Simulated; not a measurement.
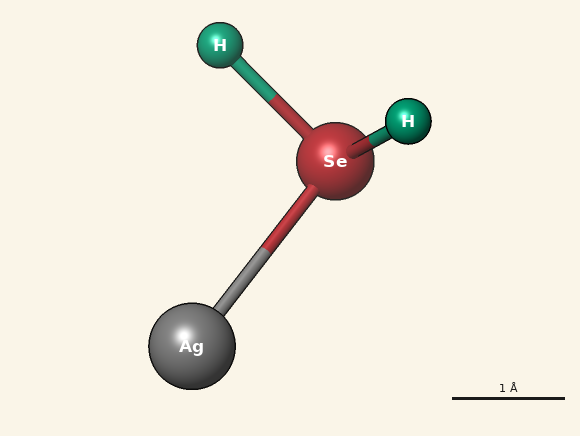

(Drawn from a calculation with the program.)

Charge +1, singlet. Geometry: a pair of rigid molecules at a changed separation.

> Give the formula.

AgH₂Se⁺, 4 atoms: 1 silver, 2 hydrogen and 1 selenium.

> How many bonds of each kind are drawn?

2 Se–H, 1 Ag–Se. Sticks follow a distance rule.

Timing: the PBE-D4/def2-TZVPPD run behind this (4 atoms in its input) took 2 s on 2 threads of Arm Neoverse V1. The host was shared with other jobs. The program was a development build.
